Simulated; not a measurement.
# linear Rh chain, moments started antiparallel: period, moment and channels by functional, part 3 of 4

How many channels does the linear Rh chain, moments started antiparallel carry, and how sure is the answer?

DFT PBE, plane waves, PAW; relaxation of a chain's period (the session's first sound run).

So far, conductance of the lead as this run defines it (G₀): step 3 (the wire at its relaxed period, level PBE, cutoff 420 eV) 4.45; step 5 (RPBE, another cell) 4.35; step 7 (LDA, another cell, k-mesh 1×1×19) 4.78.

### 8. Relaxing the period, cutoff 500 eV

This step: DFT r2SCAN, plane waves, PAW; relaxation of a chain's period.

The relaxation is repeated under another functional. r2SCAN also reads the kinetic-energy density; it often gives larger moments and wider gaps than PBE, at a higher cost. Against the first PBE run of this kind, the cutoff is 500 eV against 420.

Contents of input.yaml:

```yaml
crystal:
  lattice:
    - [7.5, 0.0, 0.0]
    - [0.0, 7.5, 0.0]
    - [0.0, 0.0, 5.396]
  atoms:
    - { symbol: Rh, position: [0.5, 0.5, 0.0], spin: 1.0 }
    - { symbol: Rh, position: [0.5, 0.5, 0.5], spin: -1.0 }
magnetization:
  spin_polarized: true
kpoints:
  mp_grid: { grid: [1, 1, 15] }
scf:
  occupations: { method: fermi_dirac, width: 0.05 }
hamiltonian:
  xc: r2scan
relax:
  cell: { fix: [a, b, alpha, beta, gamma] }
  max_steps: 60
```

Run with:

```
> dft run input.yaml --threads 4 --pin off --max-ram 8192MiB --backend cpu --events-out ev --progress --plain --runs-dir out
```

Numbers of over 12 decimals in the logs are rounded to 6 here.

The log of the run:

```text
[...]
Crystal: 2 atoms, lattice volume = 303.525 Å³
Basis set: ecut = 500 eV, 7723 PW (Γ), exchange–correlation on 240×240×160 points (64 copies of the dense FFT grid, shifted against one another)
Bands: 22, of which v1, the nominal top of the filled ones, is band 17 counted from 1 (16 counted from 0)
Symmetry: 16 space group operations
[...]
0.000000      -0.156989       0.000000
        0.000000       0.000000       0.015434
  P = ⅓ Tr σ = -0.0995 GPa (-0.995 kbar)
--- Relaxed structure (7 steps of the walk, 7 accepted, 1 SCFs on fresh bases) ---
[...]
cell:  # Å, volume = 248.8998 Å³
    - [7.5, 0.0, 0.0]
    - [0.0, 7.5, 0.0]
    - [0.0, 0.0, 4.424885]
  atoms:
    - { symbol: Rh, position: [0.5, 0.5, 0.0] }
    - { symbol: Rh, position: [0.5, 0.5, 0.5] }
[key lines of the parts left out:]
SCF converged after 11 iterations
Magnetization: 0.0000 μB (17.0000 up, 17.0000 down)
Free energy (F): -12823.512609 eV
Fermi energy:    -2.344824 eV
```

Run time: 64 s. Hardware: 4 threads of Intel Xeon 6975P-C (Granite Rapids), shared host; peak memory 1.2 GiB; 2.2 min of CPU time.

The steps of the relaxation:

| step | energy less that of the first step (eV) | largest force component (eV/Å) | pressure (GPa) | volume (Å³) |
| --- | --- | --- | --- | --- |
| 1 | 0.0000 | 0.0000 | -0.89 | 303.53 |
| 2 | -0.1948 | 0.0000 | -0.76 | 289.33 |
| 3 | -0.3495 | 0.0000 | -0.49 | 274.54 |
| 4 | -0.9119 | 0.0000 | -1.39 | 259.74 |
| 5 | -1.0302 | 0.0000 | 0.57 | 244.94 |
| 6 | -1.0526 | 0.0000 | -0.26 | 249.99 |
| 7 | -1.0541 | 0.0000 | -0.09 | 248.90 |
| 8* | -1.0512 | 0.0000 | -0.10 | 248.90 |

Relaxation steps marked * repeat the geometry before them on a plane-wave basis chosen anew for their cell, so energy and pressure can jump there.

The run keeps the 16 symmetry operations that it works with, so distortions that break them were not tested.

| cell as run | before | after | change |
| --- | --- | --- | --- |
| c (Å) | 5.396 | 4.425 | -18.0 % |

Final coordinates:

```xyz
2
Lattice="7.5000 0.0000 0.0000 0.0000 7.5000 0.0000 0.0000 0.0000 4.4249" Properties=species:S:1:pos:R:3
Rh    3.7500    3.7500    0.0000
Rh    3.7500    3.7500    2.2124
```

The cell's length comes to 4.425 Å, -1.3 % against the first run, with no moment. The two atoms stand evenly on a line, so the true period is half of it. That is -18 % against the start, more than a small adjustment.

The cell shrank by 18.0 % in its periodic edges.

### 9. The perfect wire, level r2SCAN, cutoff 500 eV

This step: DFT r2SCAN, plane waves, PAW; channels and complex bands of a perfect chain.

The channels are counted again under r2SCAN, at the period that it gave. Its window is narrower, to save time.

Contents of input.yaml:

```yaml
crystal:
  lattice:
    - [7.5, 0.0, 0.0]
    - [0.0, 7.5, 0.0]
    - [0.0, 0.0, 4.4248845528]
  atoms:
    - { symbol: Rh, position: [0.5, 0.5, 0.0] }
    - { symbol: Rh, position: [0.5, 0.5, 0.5] }
kpoints:
  mp_grid: { grid: [1, 1, 19] }
  band_path: { path: ["Γ", Z], npoints: 60 }
scf:
  occupations: { method: fermi_dirac, width: 0.05 }
hamiltonian:
  xc: r2scan
output:
  transmission:
    e_range: [-0.7, 0.7]
    de: 0.035
    kmesh: [1, 1]
    reduced_basis: true
    leads: [[0, 0]]
  dos: { projected: true, e_range: [-6, 4] }
```

The log of the run:

```text
[...]
Crystal: 2 atoms, lattice volume = 248.900 Å³
Basis set: ecut = 500 eV, 6281 PW (Γ), exchange–correlation on 240×240×144 points (64 copies of the dense FFT grid, shifted against one another)
Bands: 21, of which v1, the nominal top of the filled ones, is band 17 counted from 1 (16 counted from 0)
Symmetry: 32 space group operations
[...]
k-points: 10 of 19
[...]
k-point 9: bands = [... 13 lower, -4.1409, -3.2286, -3.2258, -3.1090, -3.1066, -1.6524, -1.1970, 3.7806]
--- Transmission ---
  basis      : 593 plane waves across, 6 finite elements along
  points     : 1, standing for a mesh of 1 x 1
[...]
crystal 0  : Rh2, at the sites [0, 0], period 4.4249 Å: whole cells are its period
[...]
filled         : 15.3 meV over the level at which it is neutral
    channels       : 4.000000e0 a spin
[...]
[key lines of the parts left out:]
SCF converged after 8 iterations
Free energy (F): -12823.508763 eV
Fermi energy:    -2.350140 eV
```

It took 15 s on 4 threads; peak memory 0.98 GiB; 32 s of CPU time.

At the computed energy nearest the Fermi level there are 4 channels a spin, and the thermal average gives 4.29 G₀.

### 10. Comparing the runs

Times are for 4 threads of Intel Xeon 6975P-C (Granite Rapids), shared host. The series side by side:

| no. | level | conductance of the lead as this run defines it (G₀) | time | memory (GiB) |
| --- | --- | --- | --- | --- |
| 1 | PBE | 4.452 | 21 s | 0.59 |
| 2 | RPBE | 4.351 | 19 s | 0.59 |
| 3 | LDA | 4.783 | 15 s | 0.56 |
| 4 | r2SCAN | 4.285 | 15 s | 0.98 |

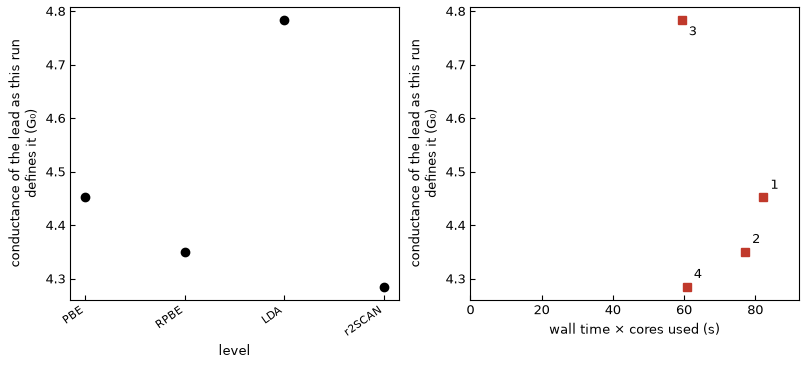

The series as plots; the last panel sets the first result against cost, with the runs numbered as in the table.

### 11. The relaxed wire, cutoff 1197.3 eV

This step: DFT PBE, plane waves, norm-conserving; relaxation of a chain's period.

The same functional on other atomic datasets tests how far the result hangs on the treatment of the cores. Against the first PBE run of this kind, the cutoff is 1197.3 eV against 420.

Contents of input.yaml:

```yaml
crystal:
  lattice:
    - [7.5, 0.0, 0.0]
    - [0.0, 7.5, 0.0]
    - [0.0, 0.0, 5.396]
  atoms:
    - { symbol: Rh, position: [0.5, 0.5, 0.0], spin: 1.0 }
    - { symbol: Rh, position: [0.5, 0.5, 0.5], spin: -1.0 }
magnetization:
  spin_polarized: true
kpoints:
  mp_grid: { grid: [1, 1, 15] }
scf:
  occupations: { method: fermi_dirac, width: 0.05 }
hamiltonian:
  xc: pbe
  pseudopotentials: { kind: nc, accuracy: standard }
relax:
  cell: { fix: [a, b, alpha, beta, gamma] }
  max_steps: 60
```

The log of the run:

```text
[...]
Crystal: 2 atoms, lattice volume = 303.525 Å³
Basis set: ecut = 1197.300995 eV, 28523 PW (Γ), exchange–correlation on 180×180×128 points (8 copies of the dense FFT grid, shifted against one another)
Bands: 22, of which v1, the nominal top of the filled ones, is band 17 counted from 1 (16 counted from 0)
Symmetry: 16 space group operations
[...]
0.000000      -0.151860       0.000000
        0.000000       0.000000      -0.011068
  P = ⅓ Tr σ = -0.1049 GPa (-1.049 kbar)
--- Relaxed structure (7 steps of the walk, 7 accepted, 1 SCFs on fresh bases) ---
[...]
cell:  # Å, volume = 252.7295 Å³
    - [7.5, 0.0, 0.0]
    - [0.0, 7.5, 0.0]
    - [0.0, 0.0, 4.492970]
  atoms:
    - { symbol: Rh, position: [0.5, 0.5, 0.0] }
    - { symbol: Rh, position: [0.5, 0.5, 0.5] }
[key lines of the parts left out:]
SCF converged after 6 iterations
Magnetization: 0.0000 μB (17.0000 up, 17.0000 down)
Free energy (F): -6376.742925 eV
Fermi energy:    -2.297956 eV
```

Wall time 62 s (4 threads); peak memory 1.6 GiB.

The cell's length comes to 4.493 Å, +0.2 % against the first run, with no moment. The two atoms stand evenly on a line, so the true period is half of it. That is -17 % against the start, more than a small adjustment.

### 12. The relaxed wire

This step: DFT PBE, plane waves, PAW; relaxation of a chain's period.

No moment formed, so a run without spin should agree; this checks it and saves time.

input.yaml, the sections that differ from step 11:

```yaml
crystal:
  lattice:
    - [7.5, 0.0, 0.0]
    - [0.0, 7.5, 0.0]
    - [0.0, 0.0, 5.396]
  atoms:
    - { symbol: Rh, position: [0.5, 0.5, 0.0] }
    - { symbol: Rh, position: [0.5, 0.5, 0.5] }
hamiltonian:
  xc: pbe
# kpoints, scf, relax: as in step 11
# magnetization: removed
```

The log of the run:

```text
[...]
Crystal: 2 atoms, lattice volume = 303.525 Å³
Basis set: ecut = 420 eV, 5939 PW (Γ), exchange–correlation on 108×108×80 points (8 copies of the dense FFT grid, shifted against one another)
Bands: 21, of which v1, the nominal top of the filled ones, is band 17 counted from 1 (16 counted from 0)
Symmetry: 32 space group operations
[...]
k-points: 8 of 15
[...]
-0.151187      -0.000000      -0.000000
       -0.000000      -0.151187      -0.000000
       -0.000000      -0.000000      -0.009003
  P = ⅓ Tr σ = -0.1038 GPa (-1.038 kbar)
--- Relaxed structure (6 steps of the walk, 6 accepted, 1 SCFs on fresh bases) ---
[...]
cell:  # Å, volume = 252.3765 Å³
    - [7.5, 0, 0.0]
    - [0, 7.5, 0.0]
    - [0.0, 0.0, 4.486694]
  atoms:
    - { symbol: Rh, position: [0.5, 0.5, 0.0] }
    - { symbol: Rh, position: [0.5, 0.5, 0.500000] }
[key lines of the parts left out:]
SCF converged after 8 iterations
Free energy (F): -12799.345154 eV
Fermi energy:    -2.321462 eV
```

The job ended after 7.8 s (4 threads; peak memory 0.58 GiB; 15 s of CPU time).

The cell's length comes to 4.487 Å, +0.0 % against the first run, with spin left out. The two atoms stand evenly on a line, so the true period is half of it. That is -17 % against the start, more than a small adjustment.

### 13. Side by side

Times are for 4 threads of Intel Xeon 6975P-C (Granite Rapids), shared host. The series side by side:

| no. | level | cell length along the wire (Å) | time | memory (GiB) |
| --- | --- | --- | --- | --- |
| 1 | PBE | 4.485 | 17 s | 0.65 |
| 2 | RPBE | 4.524 | 14 s | 0.65 |
| 3 | LDA | 4.381 | 12 s | 0.59 |
| 4 | r2SCAN | 4.425 | 64 s | 1.2 |
| 5 | PBE, NC files | 4.493 | 62 s | 1.6 |
| 6 | PBE, no spin | 4.487 | 7.8 s | 0.58 |

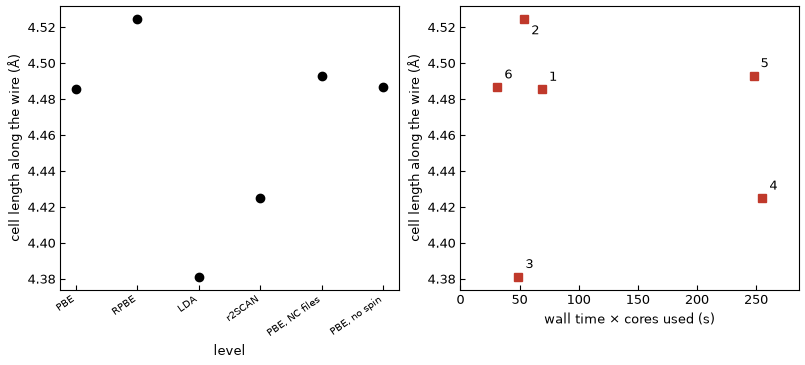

The series as plots; the last panel sets the first result against cost, with the runs numbered as in the table.

### 14. With spin-orbit coupling

This step: DFT PBE, plane waves, fully relativistic PAW; channels of a perfect chain with spin-orbit coupling.

Spin-orbit coupling mixes the spins and splits bands that cross or touch without it, so it can open or close channels. Fully relativistic datasets take the place of the scalar ones. The window is narrow, since spinor matrices are twice as large.

Contents of input.yaml:

```yaml
crystal:
  lattice:
    - [7.5, 0.0, 0.0]
    - [0.0, 7.5, 0.0]
    - [0.0, 0.0, 4.4854266334]
  atoms:
    - { symbol: Rh, position: [0.5, 0.5, 0.0] }
    - { symbol: Rh, position: [0.5, 0.5, 0.5] }
kpoints:
  mp_grid: { grid: [1, 1, 18] }
  band_path: { path: ["Γ", Z], npoints: 60 }
scf:
  occupations: { method: fermi_dirac, width: 0.05 }
hamiltonian:
  xc: pbe
  pseudopotentials: { kind: paw_fr }
output:
  transmission:
    e_range: [-0.42, 0.42]
    de: 0.035
    kmesh: [1, 1]
    reduced_basis: false
    leads: [[0, 0]]
magnetization:
  noncollinear: true
  spin_orbit: true
```

The log of the run:

```text
[...]
non-collinear run that drives no moment, with spin-orbit: no starting moment large enough to seed its density (crystal.atoms[].spin), no starting occupations that ask for one, no magnetisation constraint and no magnetic field, so the semilocal B_xc is pinned to zero
Crystal: 2 atoms, lattice volume = 252.305 Å³
Basis set: ecut = 420 eV, 4975 PW (Γ)
Bands: 42, of which v1, the nominal top of the filled ones, is band 34 counted from 1 (33 counted from 0)
Symmetry: 32 space group operations + 32 with time reversal
[...]
k-points: 10 of 18
Projection manifold: j_resolved (fully-relativistic pseudo-atomic orbitals)
[...]
SCF iter   1: F=—  HF=-12803.265512 eV  |F-HF|=—  |Δ(HF+E_count)|=         —  Δρ=4.30e-2  dr2=1.04e0  dr2_m=0.00e0 (ungated)  ethr=3.02e-3  |M|=0.00e0 ∫|m|=0.00e0 μB  |m|>n=0.0e0 m-floor=0.0e0 τ_xc=0.0e0  β_m=1.00  ⟨swp⟩=1.0  Hψ=1351  notcnv=0
[...]
spin=Noncollinear: LDOS preconditioning applied to the charge; magnetization (m_x, m_y, m_z) channels mix plain (no charge-response kernel on spin).
SCF iter   2: F=—  HF=-12803.163321 eV  |F-HF|=—  |Δ(HF+E_count)|=   1.02e-1  Δρ=2.76e-2  dr2=6.03e-1  dr2_m=0.00e0 (ungated)  ethr=3.02e-3  |M|=0.00e0 ∫|m|=0.00e0 μB  |m|>n=0.0e0 m-floor=0.0e0 τ_xc=0.0e0  β_m=0.80  ⟨swp⟩=2.5  Hψ=426  notcnv=0
[...]
SCF iter   7: F=-12802.994854 eV  HF=-12802.994854 eV  |F-HF|=1.14e-8  |Δ(HF+E_count)|=   2.44e-7  Δρ=5.88e-6  dr2=6.04e-8  dr2_m=0.00e0 (ungated)  ethr=2.94e-10  |M|=0.00e0 ∫|m|=0.00e0 μB  |m|>n=0.0e0 m-floor=0.0e0 τ_xc=0.0e0  ⟨swp⟩=3.0  Hψ=709  notcnv=0
SCF 1 converged in 7 iterations: F = -12802.994854 eV  dr2 = 6.04e-8
[...]
transmission: 8 of 8 steps passed
SCF converged after 7 iterations
Magnetization: |M| = 0.0000 μB,  M = (+0.0000, +0.0000, +0.0000) μB
Absolute magnetization: 0.0000 μB (∫|m|)
  site 0: m = (+0.0000, +0.0000, +0.0000) μB, |m| = 0.0000 μB  (R = 0.93 Å)
  site 1: m = (+0.0000, +0.0000, +0.0000) μB, |m| = 0.0000 μB  (R = 0.93 Å)
Free energy (F): -12802.994854 eV
[...]
Internal energy: -12802.947782 eV  (E = F + TS)
E sigma→0 (E₀):  -12802.971318 eV
Entropy (-TS):   -0.047072 eV (-23.536 meV/atom)
Fermi energy:    -2.310076 eV
[...]
--- Band table (eV; the first three rows and the last of 10) ---
  k-point 0: bands = [... 30 lower, -2.2638, -2.2638, -1.2000, -1.2000, -1.0750, -1.0750, -0.8658, -0.8658, ... 4 higher]
  k-point 1: bands = [... 30 lower, -2.2753, -2.2753, -1.2416, -1.2416, -1.1781, -1.1781, -0.9688, -0.9688, ... 4 higher]
  k-point 2: bands = [... 30 lower, -2.3093, -2.3093, -1.4457, -1.4457, -1.3652, -1.3652, -1.2366, -1.2366, ... 4 higher]
  k-point 9: bands = [... 30 lower, -3.2627, -3.2627, -2.9732, -2.9732, -2.9732, -2.9732, -1.6239, -1.6239, ... 4 higher]
--- Transmission ---
  basis      : 497 plane waves across, 8 finite elements along
  points     : 1, standing for a mesh of 1 x 1
[...]
crystal 0  : Rh2, at the sites [0, 0], period 4.4854 Å: whole cells are its period
[...]
filled         : 4.4 meV over the level at which it is neutral
    channels       : 1.000000e1 of both spins
[...]
```

The job ended after 5.4 min (4 threads; peak memory 4.6 GiB; 12 min of CPU time).

Numbers from this step:

```
energy at zero smearing                                    : -12802.9713 eV
conductance of the lead as this run defines it             : 4.856 G₀
channels at the energy nearest the Fermi level, both spins : 10
```

Table of open channels of the lead, both spins by energy, zero at the Fermi level:

| energy (eV) | open channels of the lead, both spins |
| --- | --- |
| -0.420 | 8 |
| -0.315 | 12 |
| -0.245 | 10 |
| -0.140 | 10 |
| -0.035 | 10 |
| 0.000 | 10 |
| 0.035 | 10 |
| 0.140 | 8 |
| 0.245 | 8 |
| 0.315 | 8 |
| 0.420 | 8 |

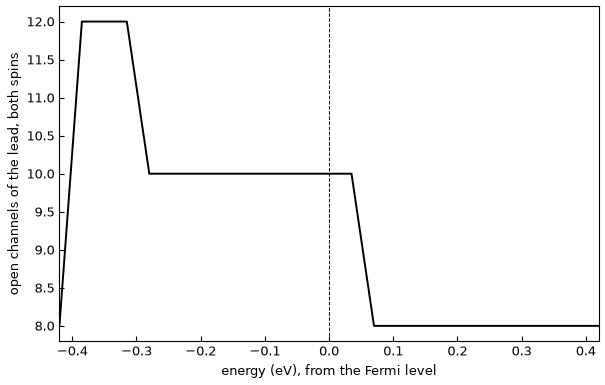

Open channels of the lead, both spins, plotted against energy.

The slowest values at each energy, most degenerate partners merged, listed up to 1.5 1/Å. Table of Im kz of the slowest decaying states by energy, zero at the Fermi level:

| energy (eV) | decay 1 (Å⁻¹) | decay 2 (Å⁻¹) | decay 3 (Å⁻¹) | decay 4 (Å⁻¹) |
| --- | --- | --- | --- | --- |
| -0.420 | 0.00671 | 1.18 | 1.18 | 1.21 |
| -0.315 | 1.17 | 1.17 | 1.20 | 1.34 |
| -0.210 | 0.210 | 1.16 | 1.16 | 1.18 |
| -0.105 | 0.312 | 1.14 | 1.15 | 1.17 |
| 0.000 | 0.384 | 1.13 | 1.14 | 1.16 |
| 0.105 | 0.174 | 0.442 | 1.12 | 1.12 |
| 0.210 | 0.286 | 0.490 | 1.11 | 1.11 |
| 0.315 | 0.361 | 0.531 | 1.10 | 1.10 |
| 0.420 | 0.420 | 0.568 | 1.09 | 1.09 |

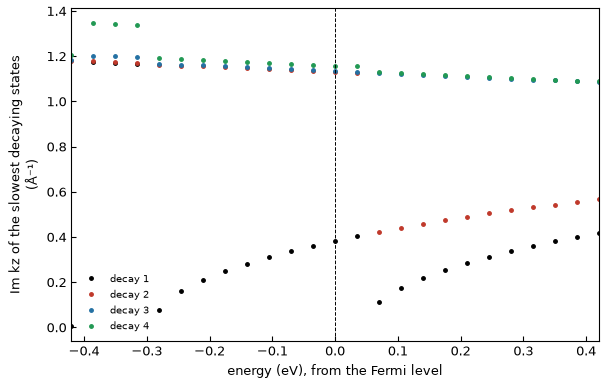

Im kz of the slowest decaying states against energy.

(Part 3 of 4 ends here.)

[Logs are printed without paths, hosts, clocks, repeated set-up lines and the standing remarks that a program may print on its own settings, such as how far it seeks lower states.]

[Hosts, paths, dates, database ids (printed as entryN), source tags and the programs' standing remarks are cut or masked in the printed files.]
